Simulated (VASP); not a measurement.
# A VASP study of Cs2LiP (revPBE + D3(BJ)): structure first, properties next

What structure does Cs2LiP take at this level, and what are its properties? The steps: rough relaxation of the start cell, full relaxation (revPBE + D3(BJ)), second relaxation, density, ELF and potential (revPBE + D3(BJ)), bands along the symmetry lines (revPBE + D3(BJ)), density of states (revPBE + D3(BJ)), bands along the symmetry lines (r2SCAN), optical spectrum (revPBE + D3(BJ)) and ionic relaxation at fixed cell (revPBE + D3(BJ)), changed input. The cell is generated by rule, not measured, and may not be a known phase. The atoms of the start are displaced at random from the sites of a Cmmm cell.

Calculated with VASP 6.6.1; revPBE with D3(BJ); plane waves and PAW (Cs_sv, Li_sv, P), in the first sound run; inputs show where later runs differ.

### 1. Starting point

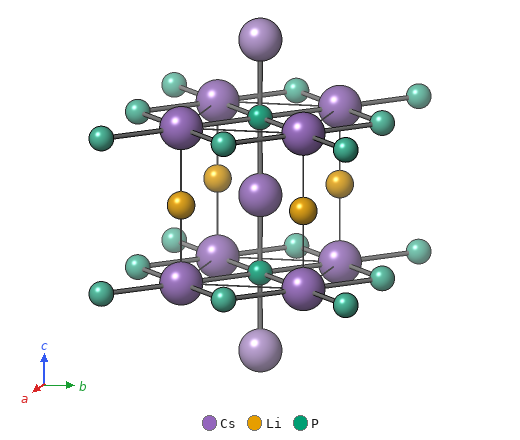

The starting structure, seen slightly off an axis (caesium purple, lithium orange, phosphorus teal). Some periodic images of atoms are drawn too.

### 2. Rough relaxation of the start cell

The start is only an estimate, so a cheap relaxation brings it near a minimum before any careful run. revPBE by itself binds more weakly than PBE and expands cells; dispersion terms fitted to it are the larger for that. A dispersion term adds the long-range attraction that semilocal functionals lack. D3 with Becke-Johnson damping keeps a finite attraction at short range.

The input, INCAR:

```
SYSTEM = Cs2LiP
PREC = Normal
ENCUT = 650
EDIFF = 1E-05
NELM = 60
ISMEAR = 0
SIGMA = 0.05
LREAL = .FALSE.
ALGO = Fast
GGA = RE
IVDW = 12
NBANDS = 19
LORBIT = 11
LWAVE = .FALSE.
LCHARG = .FALSE.
KPAR = 2
IBRION = 2
NSW = 40
ISIF = 3
EDIFFG = -0.04
```

The input, POSCAR:

```
Cs2LiP
1.0
    3.2563043600     -3.5736953300      0.0000000000
    3.2563043600      3.5736953300      0.0000000000
    0.0000000000      0.0000000000      6.1775809700
Cs Li P
2 1 1
Direct
    0.0032050000      0.0023770000      0.0001640000
    0.4982080000      0.4994680000      0.5002380000
    0.0000820000      0.0004180000      0.5022920000
    0.5032400000      0.4979740000      0.0006710000
```

The input, KPOINTS:

```
Automatic mesh
0
Gamma
4 4 3
0 0 0
```

Potentials, in the order of the species: Cs_sv, Li_sv and P (PBE family, release 64).

On the command line:

```
$ mpirun -np 2 vasp_std
```

Output:

```text
[banner, memory and clock lines left out]
running    2 mpi-ranks, on    1 nodes
 distrk:  each k-point on    1 cores,    2 groups
 distr:  one band on    1 cores,    1 groups

 POSCAR found type information on POSCAR CsLiP
 POSCAR found :  3 types and       4 ions
|                                                                             |
|               ----> ADVICE to this user running VASP <----                  |
|                                                                             |
|     You enforced a specific xc type in the INCAR file but a different       |
|     [... a line on the potential file left out ...]
|     I HOPE YOU KNOW WHAT YOU ARE DOING!                                     |
|                                                                             |

 LDA part: xc-table for (Slater+PW92), standard interpolation
 POSCAR, INCAR and KPOINTS ok, starting setup
 FFT: planning ... GRIDC
 FFT: planning ... GRID_SOFT
 FFT: planning ... GRID
 WAVECAR not read
 entering main loop
       N       E                     dE             d eps       ncg     rms          rms(c)
DAV:   1     0.174474664843E+03    0.17447E+03   -0.11980E+04   988   0.140E+03
DAV:   2     0.117243970366E+02   -0.16275E+03   -0.15810E+03  1279   0.228E+02
DAV:   3    -0.735265887574E+01   -0.19077E+02   -0.18885E+02  1529   0.730E+01
DAV:   4    -0.825188934339E+01   -0.89923E+00   -0.89441E+00  1563   0.133E+01
DAV:   5    -0.830858903182E+01   -0.56700E-01   -0.56695E-01  1347   0.223E+00    0.611E+00
RMM:   6    -0.562004256973E+01    0.26885E+01   -0.52073E+00  1017   0.664E+00    0.290E+00
RMM:   7    -0.554689475083E+01    0.73148E-01   -0.47162E-01  1055   0.294E+00    0.185E+00
RMM:   8    -0.554750890255E+01   -0.61415E-03   -0.24163E-01  1150   0.161E+00    0.878E-01
RMM:   9    -0.554477346272E+01    0.27354E-02   -0.48149E-02  1133   0.908E-01    0.316E-01
RMM:  10    -0.554572622064E+01   -0.95276E-03   -0.10914E-02  1223   0.430E-01    0.219E-01
RMM:  11    -0.554668535921E+01   -0.95914E-03   -0.48067E-03  1143   0.369E-01    0.715E-02
RMM:  12    -0.554679803322E+01   -0.11267E-03   -0.22138E-03  1313   0.188E-01    0.485E-02
RMM:  13    -0.554688993986E+01   -0.91907E-04   -0.82337E-04  1207   0.119E-01    0.422E-02
RMM:  14    -0.554689066766E+01   -0.72780E-06   -0.35047E-04  1130   0.776E-02    0.158E-02
RMM:  15    -0.554690455630E+01   -0.13889E-04   -0.15687E-04   958   0.509E-02    0.114E-02
RMM:  16    -0.554691001617E+01   -0.54599E-05   -0.68547E-05   880   0.381E-02
   1 F= -.69536547E+01 E0= -.69503260E+01  d E =-.695365E+01
 curvature:   0.00 expect dE= 0.000E+00 dE for cont linesearch  0.000E+00
 trial: gam= 0.00000 g(F)=  0.474E-03 g(S)=  0.350E+00 ort = 0.000E+00 (trialstep = 0.100E+01)
 search vector abs. value=  0.350E+00
 bond charge predicted
       N       E                     dE             d eps       ncg     rms          rms(c)
DAV:   1    -0.736311963205E+01   -0.18162E+01   -0.28689E+01  1045   0.269E+01    0.529E+00
RMM:   2    -0.632814818521E+01    0.10350E+01   -0.19008E+00  1103   0.701E+00    0.294E+00
RMM:   3    -0.604702104654E+01    0.28113E+00   -0.68254E-01  1132   0.443E+00    0.144E+00
RMM:   4    -0.595446956160E+01    0.92551E-01   -0.48982E-01  1139   0.356E+00    0.657E-01
RMM:   5    -0.595761452901E+01   -0.31450E-02   -0.60127E-02  1233   0.150E+00    0.433E-01
RMM:   6    -0.595878286690E+01   -0.11683E-02   -0.20284E-02  1265   0.845E-01    0.105E-01
RMM:   7    -0.595976017853E+01   -0.97731E-03   -0.10601E-02  1328   0.533E-01    0.118E-01
RMM:   8    -0.596040220157E+01   -0.64202E-03   -0.56756E-03  1383   0.366E-01    0.442E-02
RMM:   9    -0.596075561440E+01   -0.35341E-03   -0.28690E-03  1290   0.256E-01    0.334E-02
RMM:  10    -0.596096152976E+01   -0.20592E-03   -0.16392E-03  1166   0.192E-01    0.206E-02
RMM:  11    -0.596108984046E+01   -0.12831E-03   -0.97614E-04  1176   0.149E-01    0.163E-02
RMM:  12    -0.596116341849E+01   -0.73578E-04   -0.55756E-04  1054   0.113E-01    0.189E-03
RMM:  13    -0.596120891473E+01   -0.45496E-04   -0.35089E-04   968   0.901E-02    0.194E-03
RMM:  14    -0.596123621331E+01   -0.27299E-04   -0.21902E-04   954   0.746E-02    0.124E-03
RMM:  15    -0.596125349657E+01   -0.17283E-04   -0.13337E-04   829   0.617E-02    0.746E-04
RMM:  16    -0.596126401478E+01   -0.10518E-04   -0.84493E-05   787   0.542E-02    0.695E-04
RMM:  17    -0.596127134549E+01   -0.73307E-05   -0.64423E-05   827   0.490E-02
   2 F= -.72149327E+01 E0= -.72111606E+01  d E =-.261278E+00
[...]
3 F= -.73383011E+01 E0= -.73323278E+01  d E =-.384646E+00
[...]
4 F= -.73509755E+01 E0= -.73437128E+01  d E =-.397321E+00
[...]
5 F= -.73520363E+01 E0= -.73442082E+01  d E =-.398382E+00
[...]
6 F= -.73519393E+01 E0= -.73442902E+01  d E =-.398285E+00
[...]
7 F= -.73569629E+01 E0= -.73501792E+01  d E =-.502354E-02
[...]
8 F= -.73616951E+01 E0= -.73558418E+01  d E =-.975574E-02
 curvature:  -3.43 expect dE=-0.359E-02 dE for cont linesearch -0.184E-02
 ZBRENT: interpolating
 opt :   4.1546  next Energy=    -7.362581 (dE=-0.106E-01)
 bond charge predicted
       N       E                     dE             d eps       ncg     rms          rms(c)
DAV:   1    -0.632185072791E+01   -0.82027E-02   -0.51355E-01  1027   0.405E+00    0.416E-01
RMM:   2    -0.631633777721E+01    0.55130E-02   -0.69052E-03   996   0.499E-01    0.232E-01
RMM:   3    -0.631487941040E+01    0.14584E-02   -0.37421E-03  1009   0.355E-01    0.164E-01
RMM:   4    -0.631419268694E+01    0.68672E-03   -0.11029E-03  1087   0.194E-01    0.521E-02
RMM:   5    -0.631424511511E+01   -0.52428E-04   -0.19048E-04  1136   0.799E-02    0.172E-02
RMM:   6    -0.631425404224E+01   -0.89271E-05   -0.33867E-05   934   0.364E-02
   9 F= -.73624483E+01 E0= -.73564106E+01  d E =-.105090E-01
 curvature:  -1.66 expect dE=-0.426E-03 dE for cont linesearch -0.228E-04
 trial: gam= 0.00983 g(F)=  0.194E-04 g(S)=  0.238E-03 ort = 0.236E-03 (trialstep = 0.190E+01)
 search vector abs. value=  0.263E-03
 reached required accuracy - stopping structural energy minimisation
```

The job ended after 78 s (2 MPI ranks of Intel Xeon 6975P-C (Granite Rapids), shared host; peak memory 0.52 GiB; 2.5 min of CPU time).

The logs omit lines about the potential files and the build; timing stands in the text.

From OUTCAR (step 2):

```text
ion  position               nearest neighbor table
   1  0.003  0.002  0.000-
   2  0.498  0.499  0.500-
   3  0.000  0.000  0.502-
   4  0.503  0.498  0.001-

  LATTYP: Found a base centered orthorhombic cell.
 ALAT       =     6.5126087200
 B/A-ratio  =     1.0974696880
 C/A-ratio  =     0.9485570584

 Subroutine GETGRP returns: Found  1 space group operations
 (whereof  1 operations were pure point group operations)

The static configuration has the point symmetry C_1 .

 Found     26 irreducible k-points:

   k-points           NKPTS =     26   k-points in BZ     NKDIM =     26   number of bands    NBANDS=     19

   dimension x,y,z NGX =    30 NGY =   30 NGZ =   40
   dimension x,y,z NGXF=    60 NGYF=   60 NGZF=   80

   ENCUT  =  650.0 eV  47.77 Ry    6.91 a.u.  10.05 10.05 12.84*2*pi/ulx,y,z

   NELECT =      26.0000    total number of electrons

 k-points in reciprocal lattice and weights: Automatic mesh
   0.00000000  0.00000000  0.00000000       0.021
   0.25000000  0.00000000  0.00000000       0.042
   0.00000000  0.25000000  0.00000000       0.042
   0.50000000  0.00000000  0.00000000       0.021
   0.00000000  0.50000000  0.00000000       0.021
   0.25000000  0.25000000  0.00000000       0.042
   0.50000000  0.25000000  0.00000000       0.042
   0.25000000  0.50000000  0.00000000       0.042
  -0.25000000  0.25000000  0.00000000       0.042
[...]
0.25000000 -0.25000000  0.33333333       0.042
   0.50000000  0.50000000  0.33333333       0.042

 Edisp (eV)   -1.04804

 average (electrostatic) potential at core
       1 -50.7079       2 -51.2174       3 -67.1611       4 -86.4237

 E-fermi :   1.0410

 k-point     1 :       0.0000    0.0000    0.0000
  band No.  band energies     occupation
    ...
      7      -8.0296      2.00000
      8      -7.6169      2.00000
      9      -7.6162      2.00000
     10      -7.1068      2.00000
     11      -0.3072      2.00000
     12       1.1876      0.00003
     13       1.2652      0.00000
     14       1.2741      0.00000
     15       2.7758      0.00000
     16       4.0824      0.00000
    ...

 k-point     2 :       0.2500    0.0000    0.0000
  band No.  band energies     occupation
    ...
      9      -7.6106      2.00000
     10      -6.8353      2.00000
     11      -0.0042      2.00000
     12       0.8703      2.00000
     13       1.0528      0.73775
     14       1.1734      0.00018
     15       2.4377      0.00000
     16       3.2706      0.00000
     17       3.4862      0.00000
     18       4.2061      0.00000
    ...

 k-point     3 :       0.0000    0.2500    0.0000
  band No.  band energies     occupation
    ...
      9      -7.6106      2.00000
     10      -6.8353      2.00000
     11      -0.0041      2.00000
     12       0.8702      2.00000
     13       1.0528      0.73836
     14       1.1735      0.00018
     15       2.4378      0.00000
     16       3.2704      0.00000
     17       3.4856      0.00000
     18       4.2064      0.00000
    ...

 Edisp (eV)   -1.04819

  Total       0.00989    -0.13846    -0.02156    -0.00027    -0.00108     0.00173
  in kB       0.08340    -1.16749    -0.18177    -0.00227    -0.00907     0.01457
  external pressure =       -0.42 kB  Pullay stress =        0.00 kB

  energy-cutoff  :      650.00
  volume of cell :      190.02
      direct lattice vectors                 reciprocal lattice vectors
     3.741521051 -3.782392070  0.000257859     0.133635751 -0.132191221 -0.000009542
     3.741443442  3.782328371  0.000100785     0.133638002  0.132193963 -0.000003945
     0.000338773 -0.000142140  6.713625061    -0.000007139  0.000003093  0.148950827

 POSITION                                       TOTAL-FORCE (eV/Angst)
 -----------------------------------------------------------------------------------
      0.01451     -0.00953      0.00687         0.002949     -0.006487      0.007407
      3.73605      0.00254      3.35808         0.005590     -0.002655     -0.004006
      7.47892      0.00373      3.37113        -0.011204      0.007023      0.003286
      3.75539     -0.01401      0.00087         0.002666      0.002119     -0.006687
 -----------------------------------------------------------------------------------
    total drift:                               -0.000657      0.001091     -0.000398

  FREE ENERGIE OF THE ION-ELECTRON SYSTEM (eV)
  ---------------------------------------------------
  free  energy   TOTEN  =        -7.3624483296 eV

  energy  without entropy=       -7.3503728847  energy(sigma->0) =       -7.35641061

 reached required accuracy - stopping structural energy minimisation

 total charge
# of ion       s       p       d       tot
------------------------------------------
    1        1.849   4.686   0.045   6.580
    2        1.853   4.652   0.067   6.572
    3        2.042   0.009   0.000   2.051
    4        1.087   1.319   0.000   2.407
--------------------------------------------------
tot          6.831  10.667   0.112  17.610

[... 3 further parts left out ...]
```

The k-mesh is coarse for a metal. This relaxation is a rough one on cheap settings, only to bring the start near its minimum. The PAW data sets were made with PBE, which is usual practice but a small mismatch for other functionals. After so large a change of volume the plane waves of the start cell no longer fit, so the final stress carries a basis-set error.

The steps of the relaxation:

| step | energy less that of the first step (eV) | largest force (eV/Å) | pressure (GPa) | volume (Å³) |
| --- | --- | --- | --- | --- |
| 1 | 0.0000 | 0.0715 | 3.34 | 143.78 |
| 2 | -0.2613 | 0.0396 | 1.59 | 159.91 |
| 3 | -0.3846 | 0.0191 | 0.38 | 179.80 |
| 4 | -0.3973 | 0.0162 | 0.08 | 187.74 |
| 5 | -0.3984 | 0.0153 | -0.03 | 190.97 |
| 6 | -0.3983 | 0.0156 | 0.02 | 189.94 |
| 7 | -0.4033 | 0.0150 | -0.01 | 189.98 |
| 8 | -0.4080 | 0.0143 | -0.03 | 190.01 |
| 9 | -0.4088 | 0.0136 | -0.04 | 190.02 |

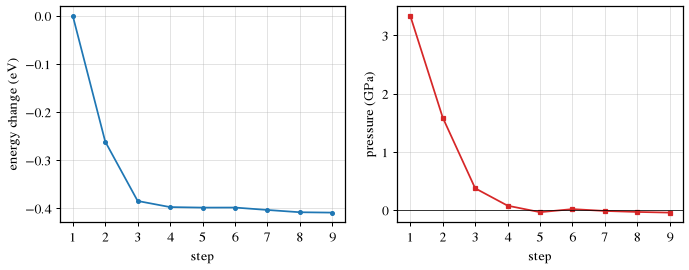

Energy and pressure along the relaxation.

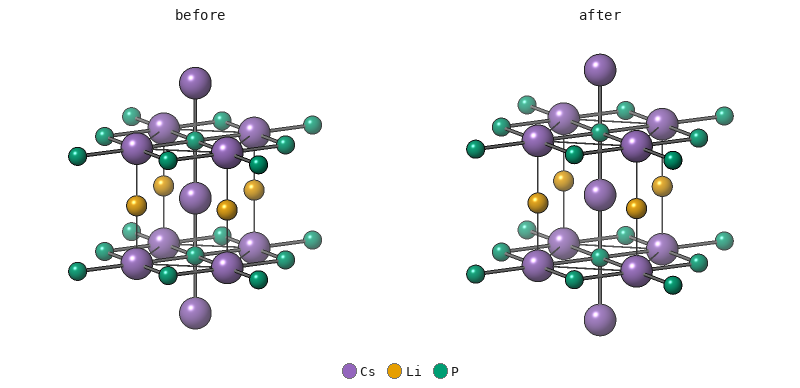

Before and after, at one scale.

| cell as run | before | after | change |
| --- | --- | --- | --- |
| a (Å) | 4.835 | 5.320 | +10.0 % |
| b (Å) | 4.835 | 5.320 | +10.0 % |
| c (Å) | 6.178 | 6.714 | +8.7 % |
| γ (°) | 95.32 | 90.62 | -4.9 % |
| volume (Å³/atom) | 35.94 | 47.50 | +32.2 % |

The atoms that moved most (Å, as changes of fractional coordinates times the final cell):

| atom | dx | dy | dz | length |
| --- | --- | --- | --- | --- |
| P4 | 0.009 | 0.006 | -0.004 | 0.012 |
| Cs1 | -0.006 | -0.006 | 0.006 | 0.011 |
| Li3 | -0.006 | 0.003 | -0.001 | 0.007 |

The relaxed structure:

```
Cs Li P
1.0
     3.74152   -3.78239    0.00026
     3.74144    3.78233    0.00010
     0.00034   -0.00014    6.71363
Cs Li P
2 1 1
Direct
  0.00320 0.00068 0.00102
  0.49890 0.49960 0.50016
  0.99893 0.99995 0.50208
  0.50371 0.50001 0.00010
```

Numbers from this step:

- electrons: 26
- bands: 19
- irreducible k-points: 26
- symmetry operations: 1
- free energy (TOTEN): -7.362 eV
- energy at zero smearing: -7.356 eV
- Fermi energy: 1.041 eV
- pressure: -0.04220 GPa
- metallic: yes
- SCF cycles over all ionic steps: 99

It ends with a largest force of 0.014 eV/Å and a pressure of -0.04 GPa.

### 3. Full relaxation (revPBE + D3(BJ))

Properties are meant for the cell that this level of theory prefers, so cell and atoms are relaxed first (ISIF = 3) until forces and stress are small; EDIFFG sets the threshold.

The input, INCAR:

```
SYSTEM = Cs2LiP
PREC = Accurate
ENCUT = 650
EDIFF = 1E-06
NELM = 100
ISMEAR = 0
SIGMA = 0.05
LREAL = .FALSE.
ALGO = Normal
GGA = RE
IVDW = 12
NBANDS = 19
LORBIT = 11
LWAVE = .FALSE.
LCHARG = .FALSE.
KPAR = 2
IBRION = 2
NSW = 60
ISIF = 3
EDIFFG = -0.01
```

The input, POSCAR:

```
Cs2LiP
1.0
    3.7415210509     -3.7823920696      0.0002578593
    3.7414434425      3.7823283713      0.0001007853
    0.0003387725     -0.0001421404      6.7136250608
Cs Li P
2 1 1
Direct
    0.0031993015      0.0006794491      0.0010224702
    0.4989026913      0.4996002940      0.5001613872
    0.9989265541      0.9999475316      0.5020789259
    0.5037064530      0.5000097252      0.0001022168
```

KPOINTS is that of step 2.

On the command line:

```
$ mpirun -np 2 vasp_std
```

Output:

```text
[banner, memory and clock lines left out]
running    2 mpi-ranks, on    1 nodes
[...]
[... a notice as in an earlier step ...]

 LDA part: xc-table for (Slater+PW92), standard interpolation
 POSCAR, INCAR and KPOINTS ok, starting setup
[...]
entering main loop
       N       E                     dE             d eps       ncg     rms          rms(c)
DAV:   1     0.181826254000E+03    0.18183E+03   -0.11433E+04   988   0.134E+03
DAV:   2     0.141020671967E+02   -0.16772E+03   -0.16385E+03  1382   0.215E+02
DAV:   3    -0.742492939402E+01   -0.21527E+02   -0.21412E+02  1167   0.750E+01
DAV:   4    -0.932995407172E+01   -0.19050E+01   -0.18992E+01  1954   0.168E+01
[...]
DAV:  18    -0.632225895883E+01    0.18249E-05   -0.96812E-06  1196   0.126E-02    0.158E-02
DAV:  19    -0.632225777081E+01    0.11880E-05   -0.32244E-06  1002   0.717E-03    0.824E-03
DAV:  20    -0.632225778942E+01   -0.18609E-07   -0.45712E-07   596   0.344E-03
   1 F= -.73704521E+01 E0= -.73644237E+01  d E =-.737045E+01
[... from here on, the cycles between the ionic steps are left out ...]
   2 F= -.73706980E+01 E0= -.73646390E+01  d E =-.245938E-03
   6 F= -.73712781E+01 E0= -.73652155E+01  d E =-.153869E-03
  11 F= -.73763431E+01 E0= -.73703596E+01  d E =-.506503E-02
  16 F= -.76157879E+01 E0= -.76146794E+01  d E =-.244510E+00
  21 F= -.82565432E+01 E0= -.82543851E+01  d E =-.292384E-01
  26 F= -.89323371E+01 E0= -.89313595E+01  d E =-.705032E+00
  31 F= -.95291576E+01 E0= -.95291576E+01  d E =0.226700E-01
  36 F= -.10597598E+02 E0= -.10597598E+02  d E =-.204642E+00
  41 F= -.10908067E+02 E0= -.10908067E+02  d E =-.419466E-01
  46 F= -.10924334E+02 E0= -.10924334E+02  d E =-.421766E-02
  51 F= -.10947536E+02 E0= -.10947536E+02  d E =-.157325E-01
  56 F= -.10973861E+02 E0= -.10973861E+02  d E =-.126071E-01
  59 F= -.10996028E+02 E0= -.10996028E+02  d E =-.403422E-02
  60 F= -.11006339E+02 E0= -.11006339E+02  d E =-.143450E-01
[...]
opt :   3.4436  next Energy=   -11.018955 (dE=-0.270E-01)
```

Run time: 18 min. Hardware: 2 MPI ranks; peak memory 0.9 GiB.

OUTCAR, selected parts (step 3):

```text
 Edisp (eV)   -1.45849

 k-point     1 :       0.0000    0.0000    0.0000
  band No.  band energies     occupation
    ...
      9      -7.0439      2.00000
     10      -5.7805      2.00000
     11       1.2210      2.00000
     12       1.3754      2.00000
     13       1.4214      2.00000
     14       2.9185      0.00000
     15       4.2375      0.00000
     16       5.9766      0.00000
     17       6.1524      0.00000
     18       6.3473      0.00000
    ...

 Edisp (eV)   -1.45377

  Total       0.35144     0.26427    -0.20905     0.15873     0.03989     0.01822
  in kB       3.82737     2.87806    -2.27669     1.72866     0.43440     0.19837
  external pressure =        1.48 kB  Pullay stress =        0.00 kB

 POSITION                                       TOTAL-FORCE (eV/Angst)
 -----------------------------------------------------------------------------------
      0.73740     -0.13139      0.60506         0.090692     -0.007898     -0.030036
      4.18620     -0.46611      2.93486         0.025768     -0.007653     -0.012851
      6.86739     -1.43618      5.29605         0.053203     -0.000799     -0.058675
      5.29386     -3.10682      5.20327        -0.169663      0.016350      0.101562
 -----------------------------------------------------------------------------------
    total drift:                                0.000954      0.000850     -0.000386

  FREE ENERGIE OF THE ION-ELECTRON SYSTEM (eV)
  ---------------------------------------------------
  free  energy   TOTEN  =       -11.0063386508 eV

  energy  without entropy=      -11.0063386508  energy(sigma->0) =      -11.00633865

[... 2 parts as in an earlier step ...]

[... 17 further parts left out ...]
[key lines of the parts left out:]
E-fermi :   2.2892
```

The relaxation used up its NSW steps before forces and stress met EDIFFG.

(Continued in part 2 of 4.)

[Lines on the potential files, build, host, timing and source positions are cut from VASP's logs without a mark.]

[Logs are printed without paths, hosts, clocks, repeated set-up lines and the standing remarks that a program may print on its own settings, such as how far it seeks lower states.]

[Hosts, paths, dates, database ids (printed as entryN), source tags and the programs' standing remarks are cut or masked in the printed files.]

[A measured line is paired with the nearest computed mode of its activity, which favours agreement.]

[In band tables of VASP the shares of atoms and orbitals are scaled to a sum of 1 inside the atoms' spheres.]
